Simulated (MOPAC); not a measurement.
**Frequency calculation, with input and output: CH7GeN (part 1 of 3)**

CH7GeN, computed with PM7, closed shell, dispersion built in (MOPAC 23.2.5).

The geometry was optimised with PM7.

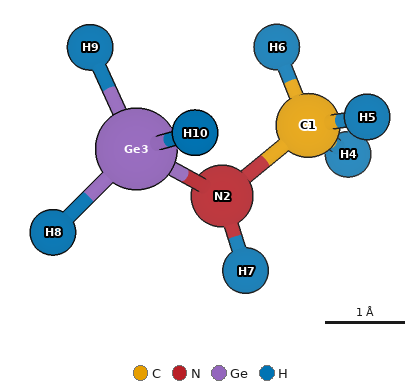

**Figure 1.** The structure (ball-and-stick view, seen at an oblique angle; atoms are numbered from 1 in the order of the input). Sticks mark near contacts.

Input file (run.mop):
```
THERMO FORCE SINGLET PM7 AUX(PRECISION=6) T=10M THREADS=1


C -0.818641 1 0.706991 1 -0.848396 1
N -0.346750 1 -0.600802 1 -0.407626 1
Ge 0.847098 1 -0.531885 1 1.040904 1
H -1.605124 1 0.563782 1 -1.614559 1
H -0.039326 1 1.357422 1 -1.277781 1
H -1.287702 1 1.237952 1 0.000005 1
H -0.038995 1 -1.174581 1 -1.170818 1
H 1.175019 1 -1.981111 1 1.335428 1
H 0.041938 1 0.083452 1 2.168886 1
H 2.089410 1 0.273974 1 0.749298 1
```

Launched with:
```bash
mopac run.mop
```

What the program printed:
```
MOPAC v23.2.5
PM7 CALCULATION RESULTS

 *  PM7        - The PM7 Hamiltonian to be used
 *  SINGLET    - SPIN STATE DEFINED AS A SINGLET
 *  FORCE      - FORCE CALCULATION SPECIFIED
 *  THREADS=1  - MULTI-THREADING NOT USED
 *  AUX        - OUTPUT AUXILIARY INFORMATION
 *  THERMO     - THERMODYNAMIC QUANTITIES TO BE CALCULATED
THERMO FORCE SINGLET PM7 AUX(PRECISION=6) T=10M THREADS=1

   ATOM   CHEMICAL          X               Y               Z
  NUMBER   SYMBOL      (ANGSTROMS)     (ANGSTROMS)     (ANGSTROMS)

     1       C         -0.81864100  *   0.70699100  *  -0.84839600  *
     2       N         -0.34675000  *  -0.60080200  *  -0.40762600  *
     3      Ge          0.84709800  *  -0.53188500  *   1.04090400  *
     4       H         -1.60512400  *   0.56378200  *  -1.61455900  *
     5       H         -0.03932600  *   1.35742200  *  -1.27778100  *
     6       H         -1.28770200  *   1.23795200  *   0.00000500  *
     7       H         -0.03899500  *  -1.17458100  *  -1.17081800  *
     8       H          1.17501900  *  -1.98111100  *   1.33542800  *
     9       H          0.04193800  *   0.08345200  *   2.16888600  *
    10       H          2.08941000  *   0.27397400  *   0.74929800  *

          CARTESIAN COORDINATES

    NO.       ATOM           X           Y           Z

     1         C         -0.8186      0.7070     -0.8484
     2         N         -0.3468     -0.6008     -0.4076
     3        Ge          0.8471     -0.5319      1.0409
     4         H         -1.6051      0.5638     -1.6146
     5         H         -0.0393      1.3574     -1.2778
     6         H         -1.2877      1.2380      0.0000
     7         H         -0.0390     -1.1746     -1.1708
     8         H          1.1750     -1.9811      1.3354
     9         H          0.0419      0.0835      2.1689
    10         H          2.0894      0.2740      0.7493

           Empirical Formula: C H7 N Ge  =    10 atoms

      MOLECULAR POINT GROUP   :   C1

 SINGLET STATE CALCULATION

      RHF CALCULATION, NO. OF DOUBLY OCCUPIED LEVELS = 10

          HEAT OF FORMATION =      19.841762 KCALS/MOLE

          CARTESIAN COORDINATE DERIVATIVES

   NUMBER  ATOM         X            Y            Z

     1       C     -0.005399     0.005629     0.000450
     2       N      0.012213    -0.026151    -0.006293
     3      Ge      0.009721     0.024770    -0.004591
     4       H      0.005243     0.014886    -0.000920
     5       H     -0.003893    -0.003153    -0.010714
     6       H     -0.005936    -0.006816     0.010559
     7       H     -0.004955    -0.000513     0.011638
     8       H      0.004450    -0.005943     0.000109
     9       H     -0.005228    -0.006487     0.007162
    10       H     -0.006217     0.003777    -0.007400

 DIPOLE           X         Y         Z       TOTAL
 POINT-CHG.    -0.046     1.660    -0.335     1.694
 HYBRID        -0.230    -0.329    -0.839     0.930
 SUM           -0.276     1.331    -1.175     1.797

          GRADIENT NORM =   0.05186

          MOLECULAR WEIGHT =  105.66

          ROTATIONAL CONSTANTS IN CM(-1)

          A =    0.85084393   B =    0.12808120   C =    0.11942260

           PRINCIPAL MOMENTS OF INERTIA IN UNITS OF 10**(-40)*GRAM-CM**2

          A =       32.9000   B =      218.5547   C =      234.4008

          ORIENTATION OF MOLECULE IN FORCE CALCULATION

    NO.       ATOM         X         Y         Z

     1          C      -1.7946   -1.2336    0.0045
     2          N      -0.3361   -1.2336    0.0045
     3         Ge       0.4261    0.4831    0.0045
     4          H      -2.1522   -2.2740    0.1304
     5          H      -2.2554   -0.8233   -0.9087
     6          H      -2.1661   -0.6578    0.8717
     7          H       0.0473   -1.8568   -0.6818
     8          H       1.9207    0.2379    0.0310
     9          H      -0.0452    1.1089    1.3028
    10          H       0.0174    1.3148   -1.1867

    FIRST DERIVATIVES WILL BE USED IN THE CALCULATION OF SECOND DERIVATIVES

          ESTIMATED TIME TO COMPLETE CALCULATION =        0.00 SECONDS

    FOR POINT-GROUP C1   THERE ARE   1 UNIQUE SYMMETRY FUNCTIONS.

 STEP:   1 TIME =     0.01 SECS, INTEGRAL =      0.01 TIME LEFT:    599.99
 STEP:   2 TIME =     0.00 SECS, INTEGRAL =      0.01 TIME LEFT:    599.99
 STEP:   3 TIME =     0.01 SECS, INTEGRAL =      0.02 TIME LEFT:    599.98
 STEP:   4 TIME =     0.00 SECS, INTEGRAL =      0.02 TIME LEFT:    599.98
 STEP:   5 TIME =     0.00 SECS, INTEGRAL =      0.02 TIME LEFT:    599.98
 STEP:   6 TIME =     0.01 SECS, INTEGRAL =      0.02 TIME LEFT:    599.98
 STEP:   7 TIME =     0.00 SECS, INTEGRAL =      0.02 TIME LEFT:    599.98
 STEP:   8 TIME =     0.01 SECS, INTEGRAL =      0.03 TIME LEFT:    599.97
 STEP:   9 TIME =     0.00 SECS, INTEGRAL =      0.03 TIME LEFT:    599.97
 STEP:  10 TIME =     0.00 SECS, INTEGRAL =      0.03 TIME LEFT:    599.97
 STEP:  11 TIME =     0.01 SECS, INTEGRAL =      0.04 TIME LEFT:    599.96
 STEP:  12 TIME =     0.00 SECS, INTEGRAL =      0.04 TIME LEFT:    599.96
 STEP:  13 TIME =     0.01 SECS, INTEGRAL =      0.05 TIME LEFT:    599.95
 STEP:  14 TIME =     0.00 SECS, INTEGRAL =      0.05 TIME LEFT:    599.95
 STEP:  15 TIME =     0.01 SECS, INTEGRAL =      0.05 TIME LEFT:    599.95
 STEP:  16 TIME =     0.00 SECS, INTEGRAL =      0.05 TIME LEFT:    599.95
 STEP:  17 TIME =     0.00 SECS, INTEGRAL =      0.05 TIME LEFT:    599.95
 STEP:  18 TIME =     0.01 SECS, INTEGRAL =      0.06 TIME LEFT:    599.94
 STEP:  19 TIME =     0.00 SECS, INTEGRAL =      0.06 TIME LEFT:    599.94
 STEP:  20 TIME =     0.00 SECS, INTEGRAL =      0.06 TIME LEFT:    599.94
 STEP:  21 TIME =     0.01 SECS, INTEGRAL =      0.07 TIME LEFT:    599.93
 STEP:  22 TIME =     0.00 SECS, INTEGRAL =      0.07 TIME LEFT:    599.93
 STEP:  23 TIME =     0.01 SECS, INTEGRAL =      0.08 TIME LEFT:    599.92
 STEP:  24 TIME =     0.00 SECS, INTEGRAL =      0.08 TIME LEFT:    599.92
 STEP:  25 TIME =     0.00 SECS, INTEGRAL =      0.08 TIME LEFT:    599.92
 STEP:  26 TIME =     0.01 SECS, INTEGRAL =      0.09 TIME LEFT:    599.91
 STEP:  27 TIME =     0.00 SECS, INTEGRAL =      0.09 TIME LEFT:    599.91
 STEP:  28 TIME =     0.01 SECS, INTEGRAL =      0.09 TIME LEFT:    599.91
 STEP:  29 TIME =     0.00 SECS, INTEGRAL =      0.09 TIME LEFT:    599.91
 STEP:  30 TIME =     0.01 SECS, INTEGRAL =      0.10 TIME LEFT:    599.90

(To convert to Hartree/Bohr^2, multiply by (10^(-21) x N x a0^2)/(4.184 x 627.51) =  0.0642)

           FORCE MATRIX IN MILLIDYNES/ANGSTROM

                  C  1       N  2      Ge  3       H  4       H  5       H  6
 ------------------------------------------------------------------------------
     C    1  11.728190
     N    2   4.571596   9.979382
    Ge    3   0.439367   1.481902   5.335035
     H    4   3.289174   0.825242   0.046920   4.143895
     H    5   3.265718   0.828400   0.042334   0.460847   4.123962
     H    6   3.328191   0.831762   0.056024   0.444539   0.462584   4.178275
     H    7   0.886969   3.913768   0.476345   0.045145   0.033853   0.083847
     H    8   0.058314   0.333035   1.942240   0.011983   0.005024   0.003851
     H    9   0.023461   0.340332   1.934553   0.005603   0.005139   0.007030
     H   10   0.036534   0.367685   1.953641   0.007424   0.007735   0.004719

                  H  7       H  8       H  9       H 10
 ------------------------------------------------------
     H    7   4.557858
     H    8   0.018906   2.525839
     H    9   0.059238   0.302506   2.513920
     H   10   0.023704   0.311190   0.313619   2.540025

          HEAT OF FORMATION =      19.841762 KCALS/MOLE

          ZERO POINT ENERGY      44.327 KCAL/MOL

           NORMAL COORDINATE ANALYSIS (Total motion = 1 Angstrom)

   Root No.       1         2         3         4         5         6         7         8

                 1 A       2 A       3 A       4 A       5 A       6 A       7 A       8 A

                  75.2     152.3     256.7     467.1     508.3     529.1     717.3     773.1

           1    0.0001   -0.0061    0.0549    0.0359    0.0153   -0.0145    0.0083    0.0027
           2   -0.0045   -0.0120    0.0884    0.0132    0.0053   -0.0041   -0.0015    0.0013
           3    0.0290    0.0111    0.0049    0.0059   -0.0060    0.0024    0.0024   -0.0004
           4    0.0000   -0.0070    0.0562    0.0239    0.0109   -0.0146   -0.0078   -0.0020
           5    0.0012    0.0080   -0.0359    0.1226    0.0242    0.0440    0.0008    0.0120
           6   -0.0334   -0.0382   -0.0104   -0.0068   -0.0170   -0.0200   -0.0366   -0.0086
           7    0.0002    0.0025   -0.0201   -0.0164   -0.0079    0.0099    0.0010   -0.0016
           8    0.0005    0.0010   -0.0131   -0.0266   -0.0068   -0.0100    0.0078    0.0021
           9    0.0005    0.0046    0.0011   -0.0052    0.0108    0.0038    0.0053   -0.0050
          10    0.0087    0.0283   -0.0387    0.1117    0.0350    0.0348   -0.0272    0.0155
          11   -0.0130    0.0058    0.1286   -0.0147   -0.0013   -0.0217    0.0155   -0.0033
          12   -0.0177    0.2744    0.0631   -0.0138    0.0002    0.0049    0.0190    0.0024
          13   -0.0411   -0.0388    0.0817    0.0037    0.0046   -0.0443   -0.0210   -0.0094
          14    0.0484   -0.2446    0.0826   -0.0016   -0.0059   -0.0210    0.0189   -0.0022
          15    0.0736   -0.0768   -0.0120    0.0136   -0.0066    0.0096    0.0247    0.0036
          16    0.0363   -0.0041    0.1103   -0.0004    0.0093   -0.0257    0.0666    0.0036
          17   -0.0573    0.1835    0.1626   -0.0252    0.0020   -0.0232    0.0177   -0.0022
          18    0.0796   -0.1202   -0.0193    0.0183   -0.0069    0.0095    0.0219    0.0028
          19   -0.0263   -0.0230    0.0091    0.0962    0.0139    0.0086    0.0642    0.0127
          20    0.0275    0.0221   -0.0260   -0.0346    0.0739   -0.0200   -0.2057   -0.0086
          21   -0.0721   -0.0596   -0.0444    0.1837   -0.0643    0.0592    0.2204    0.0224
          22   -0.0064   -0.0011    0.0011   -0.0001   -0.0052    0.0429   -0.0280   -0.0006
          23   -0.0259   -0.0231    0.1163   -0.0517   -0.0913    0.3273   -0.1692   -0.0254
          24    0.2150    0.0319    0.0307    0.0567   -0.1600   -0.0216   -0.1050    0.3448
          25   -0.1631   -0.0130   -0.0875    0.0524    0.1891   -0.1477   -0.0896    0.2531
          26    0.0736   -0.0159   -0.0385   -0.0286    0.2964    0.0329   -0.1014   -0.0928
          27   -0.0956    0.0068   -0.0090    0.0458   -0.0906   -0.0625    0.0022    0.1529
          28    0.1787    0.0432   -0.0616    0.1584   -0.0123   -0.2042   -0.0260   -0.1660
          29   -0.0519    0.0310   -0.0390    0.2144   -0.1868   -0.1132   -0.1267   -0.1976
          30   -0.0973    0.0117   -0.0050    0.0961   -0.1390   -0.0254   -0.0823   -0.0458

   Root No.       9        10        11        12        13        14        15        16

                 9 A      10 A      11 A      12 A      13 A      14 A      15 A      16 A

                 776.0     799.1    1103.2    1134.1    1246.3    1284.8    1295.3    1407.0

           1   -0.0096   -0.0055   -0.0080    0.0154   -0.2073    0.0063    0.0036   -0.0488
           2   -0.0045   -0.0091   -0.0242    0.0570    0.0190    0.0103   -0.0319   -0.0020
           3    0.0004   -0.0008    0.0640    0.0163   -0.0099   -0.0310   -0.0097    0.0004
           4   -0.0043   -0.0078    0.0126   -0.0082    0.1995   -0.0069   -0.0034   -0.0163
           5   -0.0127   -0.0302    0.0139   -0.0301    0.0021    0.0025   -0.0052   -0.0012
           6   -0.0071   -0.0239   -0.0307   -0.0115   -0.0068   -0.0043   -0.0020    0.0017
           7   -0.0047    0.0008    0.0002   -0.0005   -0.0013    0.0001   -0.0001   -0.0000
           8    0.0025    0.0022    0.0006    0.0021   -0.0000    0.0002    0.0003    0.0002
           9    0.0023    0.0003    0.0003    0.0007    0.0011   -0.0000    0.0000   -0.0000
          10   -0.0245   -0.0686   -0.1527    0.2861    0.0228   -0.0610    0.1850    0.2682
          11    0.0027    0.0194    0.0213   -0.0814   -0.0184    0.0705   -0.0599   -0.1114
          12    0.0048    0.0183   -0.1323   -0.0661    0.0688    0.3546    0.1587    0.0024
          13   -0.0136   -0.0167    0.3311   -0.0276   -0.1555    0.1847   -0.0040    0.2678
          14    0.0053    0.0212    0.0315   -0.1208   -0.0007    0.0745    0.3616    0.0546
          15    0.0074    0.0184   -0.1200   -0.0406    0.0106   -0.0705    0.1669   -0.1266
          16    0.0111    0.0641   -0.2011   -0.2104   -0.1261   -0.0932   -0.1614    0.2927
          17    0.0037    0.0218    0.0513   -0.1056   -0.0628   -0.3056    0.1436    0.0782
          18    0.0052    0.0150   -0.1005   -0.0030    0.0354    0.1480   -0.1823    0.0974
          19    0.0032    0.0368   -0.0690   -0.1116    0.0496   -0.0200   -0.0110   -0.0175
          20   -0.0597   -0.1503   -0.0559   -0.1367   -0.0993   -0.0113   -0.0165    0.0037
          21    0.0473    0.1288   -0.0051    0.0256    0.0345   -0.0004    0.0003    0.0001
          22    0.0681    0.0090    0.0026    0.0003    0.0151   -0.0000    0.0001   -0.0007
          23    0.2589    0.0777   -0.0003   -0.0033   -0.0649    0.0013   -0.0005    0.0028
          24   -0.0856    0.0935    0.0028    0.0017   -0.0012    0.0003   -0.0001    0.0000
          25    0.1722    0.1142    0.0044    0.0194    0.0022    0.0019    0.0011   -0.0010
          26   -0.1024    0.2283    0.0046    0.0238    0.0055    0.0000    0.0026   -0.0007
          27    0.0943   -0.0590   -0.0002   -0.0122   -0.0039    0.0001   -0.0029   -0.0006
          28    0.2981   -0.0236   -0.0057    0.0078   -0.0193    0.0010    0.0009    0.0014
          29   -0.0587    0.1506   -0.0027    0.0125   -0.0119    0.0009    0.0020    0.0010
          30   -0.1423    0.1079   -0.0052    0.0096   -0.0090   -0.0011    0.0026    0.0017

   Root No.      17        18        19        20        21        22        23        24

                17 A      18 A      19 A      20 A      21 A      22 A      23 A      24 A

                1433.5    1982.8    1987.4    2229.7    2643.1    2650.7    2750.4    2805.0

           1   -0.0193   -0.0004    0.0004    0.0006   -0.0043   -0.0012   -0.0203    0.0080
           2    0.0295    0.0002   -0.0009    0.0004    0.0323   -0.0353   -0.0008   -0.0047
           3    0.0321   -0.0002    0.0001    0.0002   -0.0385   -0.0296    0.0040   -0.0072
           4   -0.0242    0.0023   -0.0028   -0.0034    0.0001   -0.0019   -0.0045    0.0215
           5   -0.0370   -0.0005    0.0015   -0.0053    0.0021    0.0000   -0.0030   -0.0330
           6   -0.0245   -0.0023   -0.0013    0.0001   -0.0020    0.0005   -0.0023   -0.0321
           7    0.0007    0.0036   -0.0069   -0.0011   -0.0000    0.0001   -0.0000   -0.0000
           8   -0.0007   -0.0011    0.0039   -0.0023   -0.0000    0.0001   -0.0000   -0.0004
           9   -0.0015   -0.0071   -0.0042   -0.0002   -0.0000    0.0000   -0.0000   -0.0003
          10    0.0593    0.0009   -0.0033    0.0024   -0.1283    0.1234    0.1027   -0.0012
          11   -0.0118    0.0000    0.0004   -0.0015   -0.3110    0.3088    0.2858   -0.0182
          12   -0.0074    0.0010    0.0003    0.0001    0.0168   -0.0545   -0.0337   -0.0003
          13    0.0471   -0.0013   -0.0002   -0.0002    0.2236    0.0622    0.1151   -0.0145
          14   -0.0086    0.0004   -0.0003    0.0000   -0.1734   -0.0736   -0.1041    0.0081
          15   -0.0257    0.0001   -0.0011   -0.0001    0.4060    0.1019    0.2325   -0.0251
          16   -0.1338    0.0011    0.0012   -0.0003   -0.0443   -0.1651    0.1131   -0.0384
          17   -0.0173   -0.0012   -0.0004   -0.0004    0.0762    0.2109   -0.1689    0.0520
          18    0.0032   -0.0018    0.0004   -0.0006    0.0644    0.3288   -0.2535    0.0782
          19    0.5479   -0.0094   -0.0008    0.0047    0.0020    0.0162   -0.0244   -0.3345
          20    0.2524   -0.0123    0.0040   -0.0023   -0.0023   -0.0308    0.0400    0.4925
          21    0.0804    0.0004    0.0029   -0.0029   -0.0018   -0.0325    0.0401    0.4972
          22   -0.0102   -0.2228    0.4709    0.3183    0.0004    0.0002    0.0005   -0.0010
          23    0.0058    0.0327   -0.0618   -0.0633    0.0001    0.0002    0.0004   -0.0010
          24   -0.0026   -0.0428   -0.0158    0.0053    0.0000   -0.0001    0.0000    0.0004
          25   -0.0075   -0.1457   -0.0360   -0.1049   -0.0001   -0.0004    0.0001   -0.0008
          26   -0.0087    0.2155    0.0176    0.1225    0.0005    0.0010   -0.0003    0.0020
          27    0.0063    0.4153   -0.0293    0.2751    0.0004    0.0013   -0.0005    0.0034
          28    0.0114    0.0942    0.0957   -0.0976   -0.0003   -0.0001   -0.0000    0.0004
          29    0.0023   -0.1529   -0.2464    0.1772   -0.0010   -0.0009    0.0005    0.0053
          30    0.0112    0.1715    0.3653   -0.2698    0.0004    0.0003   -0.0002   -0.0030

           MASS-WEIGHTED COORDINATE ANALYSIS (NORMAL COORDINATES)
```

Time and hardware: the MOPAC run behind this (10 atoms in its input) took 0.14 s of wall time on one thread of AMD EPYC 7B13 (Zen 3). The host was shared, so the time is rough.
